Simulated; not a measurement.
## What other settings do to the phonons of AgBr (model cell, started as layered BN type)

Aim: a phonon run on AgBr (model cell, started as layered BN type) at the usual settings, then tests of other inputs against it.

Program: an electronic-structure code. Level of theory: DFT PBE, scalar-relativistic, plane waves, PAW; PAW set soft_1. Results are calculated unless marked as measured.

The structure was built from a prototype and need not be the compound's stable phase.

## (1) Starting point

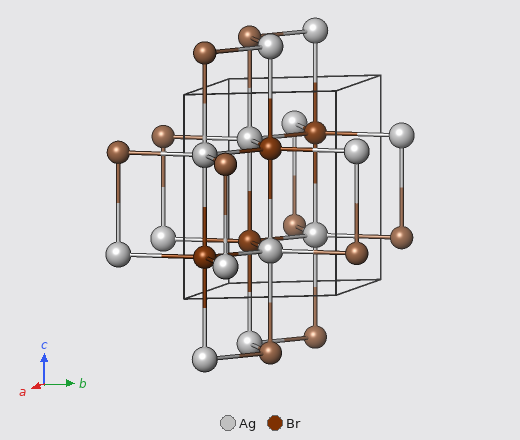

The starting structure, seen slightly off an axis (silver light grey, bromine brown). 2×1×1 cells are drawn. Some periodic images of atoms are drawn too.

Coordinates:

```cif
data_structure
_symmetry_space_group_name_H-M 'P 1'
_symmetry_Int_Tables_number 1
_cell_length_a 4.7135
_cell_length_b 4.7135
_cell_length_c 6.2006
_cell_angle_alpha 90.000
_cell_angle_beta 90.000
_cell_angle_gamma 120.000
_cell_volume 119.30
loop_
_atom_site_label
_atom_site_type_symbol
_atom_site_fract_x
_atom_site_fract_y
_atom_site_fract_z
_atom_site_occupancy
Ag1 Ag 0.33333 0.66667 0.25000 1
Ag2 Ag 0.66667 0.33333 0.75000 1
Br3 Br 0.66667 0.33333 0.25000 1
Br4 Br 0.33333 0.66667 0.75000 1
```

## (2) Linear response at the zone centre

The cell comes from relaxations at this level that are not shown. The zone centre comes first: it holds the modes that light can see, as far as symmetry allows. The response to a homogeneous field gives the Born charges and the dielectric tensor, and its change with displacement the Raman tensors.

Input file input.yaml:

```yaml
crystal:
  lattice:
    - [4.7134688954, 0.0, 0.0]
    - [-2.3567344477, 4.0819838033, 0.0]
    - [0.0, 0.0, 6.2006314807]
  atoms:
    - { symbol: Ag, position: [0.3333333333, 0.6666666667, 0.25] }
    - { symbol: Ag, position: [0.6666666667, 0.3333333333, 0.75] }
    - { symbol: Br, position: [0.6666666667, 0.3333333333, 0.25] }
    - { symbol: Br, position: [0.3333333333, 0.6666666667, 0.75] }
kpoints:
  mp_grid: { grid: [9, 9, 6] }
hamiltonian:
  xc: pbe
  pseudopotentials: { kind: paw, paw: { folder: soft_1 } }
scf:
  occupations: { method: fixed }
output:
  eigenvalues: true
phonons:
  method: dfpt
  dielectric: true
  rigid_motions: translations
  raman: true
```

Run with:

```sh
$ dft run input.yaml --threads 4 --pin off --max-ram 10240MiB --backend cpu --events-out ev --progress --plain --runs-dir out
```

Numbers of over 12 decimals in the logs are rounded to 6 here.

Log:

```text
Engine: dft, aarch64-unknown-linux-gnu
Pseudopotentials: kind: paw
Pseudopotential: Ag, paw, valence charge 19, recommended cutoff 420 eV (normal), soft_1/Ag.paw
Pseudopotential: Br, paw, valence charge 7, recommended cutoff 420 eV (normal), soft_1/Br.paw
Functional definition: PBE
  parameter kappa = 0.804
  parameter beta = 0.066725
  exchange = pbe_x(kappa = kappa, mu = beta*pi^2/3)
  correlation = pbe_c(beta = beta)
Crystal: 4 atoms, lattice volume = 119.302 Å³
Basis set: ecut = 420 eV, 2283 PW (Γ), exchange–correlation on 64×64×96 points (8 copies of the dense FFT grid, shifted against one another)
Bands: 32, of which v1, the nominal top of the filled ones, is band 26 counted from 1 (25 counted from 0)
Symmetry: 24 space group operations
k-points: 140 of 486 (irreducible under 2 space group operations, time reversal used)
Non-local potential: Ag, projectors of the file, l = 0: 3, l = 1: 2, l = 2: 2, l = 3: 1
Non-local potential: Br, projectors of the file, l = 0: 2, l = 1: 2, l = 2: 2
PAW form: soft (Blöchl's): semilocal exchange-correlation on the pseudo side does not see the compensation charge
PAW one-centre angular grid: Ag, 590 points (default); XC on 64 Gauss nodes
PAW one-centre angular grid: Br, 110 points (default); XC on 64 Gauss nodes
Initial density: superposition of atomic densities (chi_scale 0.1, normalization cell, long waves kept (reshape's long-wave potential 0.00 eV rms))
Initial wavefunctions: pseudopotential atomic-orbital guess
Functional: x = pbe(κ = 0.804, μ = 0.219515), c = pbe(β = 0.066725)
SCF iter   1: F=—  HF=-20749.734455 eV  |F-HF|=—  |Δ(HF+E_count)|=         —  Δρ=3.96e-2  dr2=2.46e0  ethr=3.10e-3  ⟨swp⟩=4.2  Hψ=14198  notcnv=0  defer=552
preconditioner: auto → Resta (q_TF=auto, 2.376 Å⁻¹)  ε∞=5.2  [insulator: Δε(μ)=1.240 eV  Ē_g=10.012 eV  n_scr=22 (ndim 8)  ℏωp=20.4 eV  f_vac=0.153  ε∞_Penn≈5.2]
SCF iter   2: F=—  HF=-20748.979833 eV  |F-HF|=—  |Δ(HF+E_count)|=   7.55e-1  Δρ=1.07e-2  dr2=1.44e-1  ethr=3.10e-3  ⟨swp⟩=3.0  Hψ=8329  notcnv=0  defer=560
SCF iter   3: F=—  HF=-20748.950366 eV  |F-HF|=—  |Δ(HF+E_count)|=   2.95e-2  Δρ=4.79e-3  dr2=2.65e-2  ethr=2.77e-4  ⟨swp⟩=3.5  Hψ=9072  notcnv=0  defer=556
SCF iter   4: F=—  HF=-20748.949363 eV  |F-HF|=—  |Δ(HF+E_count)|=   1.00e-3  Δρ=1.21e-3  dr2=2.86e-3  ethr=5.10e-5  ⟨swp⟩=3.1  Hψ=7484  notcnv=0  defer=560
SCF iter   5: F=—  HF=-20748.950595 eV  |F-HF|=—  |Δ(HF+E_count)|=   1.23e-3  Δρ=3.65e-4  dr2=3.67e-4  ethr=5.50e-6  ⟨swp⟩=2.1  Hψ=6758  notcnv=0  defer=560
SCF iter   6: F=—  HF=-20748.951178 eV  |F-HF|=—  |Δ(HF+E_count)|=   5.83e-4  Δρ=7.17e-5  dr2=9.08e-6  ethr=7.06e-7  ⟨swp⟩=2.0  Hψ=6747  notcnv=0  defer=560
SCF iter   7: F=—  HF=-20748.951226 eV  |F-HF|=—  |Δ(HF+E_count)|=   4.77e-5  Δρ=2.84e-5  dr2=1.22e-6  ethr=1.75e-8  ⟨swp⟩=2.0  Hψ=6854  notcnv=0  defer=523
SCF iter   8: F=—  HF=-20748.951229 eV  |F-HF|=—  |Δ(HF+E_count)|=   3.10e-6  Δρ=4.88e-6  dr2=2.74e-8  ethr=2.35e-9  ⟨swp⟩=2.0  Hψ=6832  notcnv=0  defer=423
SCF iter   9: F=—  HF=-20748.951229 eV  |F-HF|=—  |Δ(HF+E_count)|=   5.51e-8  Δρ=7.33e-7  dr2=7.81e-10  ethr=5.27e-11  ⟨swp⟩=2.0  Hψ=6606  notcnv=0  defer=444
SCF iter  10: F=-20748.951229 eV  HF=-20748.951229 eV  |F-HF|=1.31e-10  |Δ(HF+E_count)|=   3.10e-9  Δρ=2.12e-7  dr2=6.48e-11  ethr=1.00e-12  ⟨swp⟩=13.8  Hψ=32453  notcnv=0
SCF 1 converged in 10 iterations: F = -20748.951229 eV  dr2 = 6.48e-11
  greatest PAW one-centre occupation: 1.001 electrons in one spin orbital (limit 2), on the Ag atom at site 1 (counted from 0), in its partial waves of l = 0
NSCF: frozen V_eff on 4 k-points
DFPT response loops at Γ: preconditioner auto → none (the input reference at scf.mixing.eps_inf says where Resta's filter doesn't serve); β = 0.50; Broyden in place of MSR1
── the response to a field inside a basis, on 10×10×6 k-points: an SCF that follows is theirs, and a resumed run solves both again ──
Bands: 27, of which v1, the nominal top of the filled ones, is band 26 counted from 1 (25 counted from 0)
k-points: 90
Initial density: handed on by an earlier stage of this run
Initial wavefunctions: pseudopotential atomic-orbital guess (no wavefunctions were taken with the density)
Eigensolver: Dense (90 Hₖ)
SCF iter   1: F=—  HF=-20748.925672 eV  |F-HF|=—  |Δ(HF+E_count)|=         —  Δρ=2.55e-4  dr2=1.04e-5  ethr=1.00e-1
preconditioner: auto → Resta (q_TF=auto, 2.376 Å⁻¹)  ε∞=9.0  [insulator: Δε(μ)=1.219 eV  Ē_g=7.216 eV  n_scr=22 (ndim 8)  ℏωp=20.4 eV  f_vac=0.175  ε∞_Penn≈9.0]
SCF iter   2: F=—  HF=-20748.925689 eV  |F-HF|=—  |Δ(HF+E_count)|=   1.73e-5  Δρ=1.34e-4  dr2=3.82e-6  ethr=2.00e-8
SCF iter   3: F=—  HF=-20748.925697 eV  |F-HF|=—  |Δ(HF+E_count)|=   7.80e-6  Δρ=2.97e-5  dr2=2.66e-7  ethr=7.35e-9
SCF iter   4: F=—  HF=-20748.925697 eV  |F-HF|=—  |Δ(HF+E_count)|=   2.37e-7  Δρ=3.87e-6  dr2=1.66e-8  ethr=5.12e-10
SCF iter   5: F=—  HF=-20748.925697 eV  |F-HF|=—  |Δ(HF+E_count)|=   2.43e-8  Δρ=8.39e-7  dr2=2.21e-9  ethr=3.19e-11
SCF iter   6: F=—  HF=-20748.925697 eV  |F-HF|=—  |Δ(HF+E_count)|=   1.32e-9  Δρ=2.75e-7  dr2=2.08e-10  ethr=4.25e-12
SCF iter   7: F=-20748.925697 eV  HF=-20748.925697 eV  |F-HF|=7.28e-11  |Δ(HF+E_count)|=  4.66e-10  Δρ=1.01e-7  dr2=1.92e-11  ethr=1.00e-12
SCF 1 converged in 7 iterations: F = -20748.925697 eV  dr2 = 1.92e-11
  greatest PAW one-centre occupation: 1.001 electrons in one spin orbital (limit 2), on the Ag atom at site 0 (counted from 0), in its partial waves of l = 0
DFPT response loops at Γ: mixed as the last ones told, above
DFPT response loops at Γ: mixed as the last ones told, above
SCF converged after 10 iterations
Free energy (F): -20748.951229 eV
Harris-Foulkes:  -20748.951229 eV  (|F-HF|=1.31e-10)
Internal energy: -20748.951229 eV  (E = F + TS)
E sigma→0 (E₀):  -20748.951229 eV
Fermi energy:    4.987931 eV
--- Per-component energies (eV) ---
  E_band       = -868.590549
  E_kinetic    = 1199.426808
  E_local      = -7400.550010  (includes V_loc(G=0)·N_el)
  E_nonlocal   = 170.790647
  E_hartree    = 3397.420698
  E_xc         = -707.595775
  E_vxc        = -614.466930  (∫ρ·V_xc dr)
  E_paw        = -12543.652611  (= ΣΔE_a)
  E_vpaw       = -1018.633701  (= ΣTr[D̂ρ^β])
  E_aug_tail   = 0.000749  (compensation charges beyond the density's cutoff)
  E_ewald      = -4864.791734
  E_smearing   = -0.000000  (= −TS)
  E_closure    = -0.000000  (closes the sum)
  Σ components = -20748.951229   (vs F -20748.951229, Δ=0.00e0)
--- Band table (eV; the first three rows and the last of 140) ---
  k-point 0: bands = [... 22 lower, 4.6308, 4.6308, 4.9879, 4.9879, 6.1596, 7.3688, 11.7400, 11.7400, ... 2 higher]
  k-point 1: bands = [... 22 lower, 4.6620, 4.6620, 4.9729, 4.9729, 6.5386, 7.5276, 11.6876, 11.6876, ... 2 higher]
  k-point 2: bands = [... 22 lower, 4.7431, 4.7431, 4.9244, 4.9244, 7.3780, 7.9126, 11.6397, 11.6397, ... 2 higher]
  k-point 139: bands = [... 22 lower, 3.6818, 3.6818, 4.7933, 4.7933, 9.6549, 9.6549, 10.5192, 10.5192, ... 2 higher]
--- Phonons (Γ-DFPT): 4 representative perturbations + reference, on 140 of 486 k-points (Σ response iterations 12) ---
  k mesh reduced under 2 symmetry operations, with k and −k counted as one. Each operation leaves every solved perturbation unchanged. A smaller set is not considered because the run solves the response to a homogeneous field
  ASR residual: 1.045e-4 → 0.000e0 eV/Å²; symmetrization residual: 8.386e-6 eV/Å²
  ASR residual per site (eV/Å²): 1.04e-4 1.04e-4 3.35e-5 3.35e-5
  Γ frequencies (cm⁻¹): -26.85 0.00 0.00 0.00 28.20 29.86 29.86 91.87 112.62 112.62 121.94 121.94
  ε∞ (high-frequency dielectric tensor):
        4.771702     0.000000     0.000000
       -0.000000     4.771702     0.000000
        0.000000     0.000000     4.609624
  softest optical mode at Γ: -26.85 cm⁻¹; the repairs (sum rule, projections) moved no ω² at Γ by more than (0.78 cm⁻¹)²
  Born effective charges Z* (e; rows j = field, columns β = displacement):
    site 0:
         1.38499    0.00000    0.00000
         0.00000    1.38499    0.00000
         0.00000    0.00000    1.36492
    site 1:
         1.38499    0.00000    0.00000
         0.00000    1.38499    0.00000
         0.00000    0.00000    1.36492
    site 2:
        -1.38499   -0.00000    0.00000
         0.00000   -1.38499    0.00000
         0.00000    0.00000   -1.36492
    site 3:
        -1.38499   -0.00000    0.00000
        -0.00000   -1.38499    0.00000
         0.00000    0.00000   -1.36492
  Z* charge neutrality: 7.866e-3 e pre-enforcement
  solved inside a basis spanned on kpoints, on 10×10×6 k-points transformed towards the longest dipole: ε∞ is read to err by 1.4e-2, Z* by 2.5e-2 e (field_mesh: kpoints solves on kpoints); Z* is corrected for what the basis lacks
  Raman tensors (in the event stream and the table raman_tensors.tsv): an entry may err by 2.6e-2 Å², one of the second-order susceptibility by 3.0e-20 pm/V (basis, points and sum rule); their sum over the sites missed zero by 1.776e-15 Å² ahead of its enforcement
  optical modes at Γ without the LO–TO term, one row a degenerate level:
      ω (cm⁻¹)  modes    IR ((D/Å)²/amu)  static Raman (Å⁴/amu)  depolarisation
        -26.85      1             1.8727                 0.0000               —
         28.20      1             0.0000                 0.0000               —
         29.86      2             0.0000                 0.2239           0.750
         91.87      1             0.0000                 0.0000               —
        112.62      2             3.8564                 0.0000               —
        121.94      2             0.0000                48.7705           0.750
  optical modes at Γ + LO–TO along q̂ = [1.0000, 0.0000, 0.0000]:
      ω (cm⁻¹)  modes    IR ((D/Å)²/amu)  static Raman (Å⁴/amu)  depolarisation
        -26.85      1             1.8727                 0.0000               —
         28.20      1             0.0000                 0.0000               —
         29.86      2             0.0000                 0.2239           0.750
         91.87      1             0.0000                 0.0000               —
        112.62      1             1.9282                 0.0000               —
        121.94      2             0.0000                48.7705           0.750
        141.10      1             1.9282                 0.0000               —
  optical modes at Γ + LO–TO along q̂ = [0.0000, 1.0000, 0.0000]:
      ω (cm⁻¹)  modes    IR ((D/Å)²/amu)  static Raman (Å⁴/amu)  depolarisation
        -26.85      1             1.8727                 0.0000               —
         28.20      1             0.0000                 0.0000               —
         29.86      2             0.0000                 0.2239           0.750
         91.87      1             0.0000                 0.0000               —
        112.62      1             1.9282                 0.0000               —
        121.94      2             0.0000                48.7705           0.750
        141.10      1             1.9282                 0.0000               —
  optical modes at Γ + LO–TO along q̂ = [0.0000, 0.0000, 1.0000]:
      ω (cm⁻¹)  modes    IR ((D/Å)²/amu)  static Raman (Å⁴/amu)  depolarisation
         28.20      1             0.0000                 0.0000               —
         29.86      2             0.0000                 0.2239           0.750
         80.89      1             1.8727                 0.0000               —
         91.87      1             0.0000                 0.0000               —
        112.62      2             3.8564                 0.0000               —
        121.94      2             0.0000                48.7705           0.750
```

Run time: 7.7 min. Hardware: 4 threads of Arm Neoverse V2, shared host; peak memory 2.4 GiB.

Numbers from this step:

```yaml
gap_on_the_k_mesh: 1.172 eV
volume_per_atom: 29.83 Å³
sum_rule_residual_before_enforcement: 1.04e-4 eV/Å²
miss_of_the_charge_sum_rule: 0.007866 e
estimated_error_of_the_dielectric_tensor: 0.01429
estimated_error_of_the_born_charges: 0.02450 e
point_group: 6/mmm
highest_optical_mode_at_the_zone_centre_no_lo_to_term: 121.9 cm⁻¹
lowest_optical_zone_centre_mode: -26.85 cm⁻¹
mean_high_frequency_dielectric_constant: 4.718
largest_born_charge_third_of_the_trace: 1.378 e
top_of_the_zone_centre_spectrum_with_the_field: 141.1 cm⁻¹
```

Without the LO-TO term. Patterns of degenerate modes are one choice out of their space. The modes at Γ (shares of kinetic energy by element, %) (negative means imaginary):

```
mode  frequency (cm⁻¹)  symmetry  Ag %  Br %
   1             -26.9       A2u    43    57
   2               0.0  acoustic    57    43
   3               0.0  acoustic    57    43
   4               0.0  acoustic    57    43
   5              28.2       B1g    96     4
   6              29.9       E2g    65    35
   7              29.9       E2g    65    35
   8              91.9       B1g     4    96
   9             112.6       E1u    43    57
  10             112.6       E1u    43    57
  11             121.9       E2g    35    65
  12             121.9       E2g    35    65
```

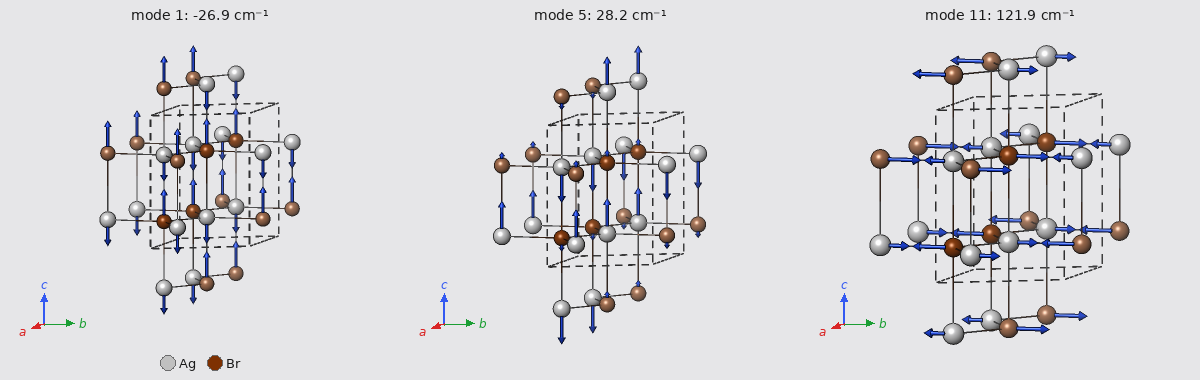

Displacement patterns of modes 1, 5 and 11 at Γ; arrows are exaggerated. 2×1×1 cells are drawn. Some periodic images of atoms are drawn too.

Before it was imposed, the acoustic sum rule was missed by 1.0e-4 eV/Å² and the charge sum rule by 0.0079 e. Small misses are needed for a sound result but don't prove that mesh and cutoff are converged. The lowest optical mode is imaginary, 26.9i cm⁻¹, so the energy falls along it.

(Continued in part 2 of 3.)

[Logs are printed without paths, hosts, clocks, repeated set-up lines and the standing remarks that a program may print on its own settings, such as how far it seeks lower states.]

[Hosts, paths, dates, database ids (printed as entryN), source tags and the programs' standing remarks are cut or masked in the printed files.]
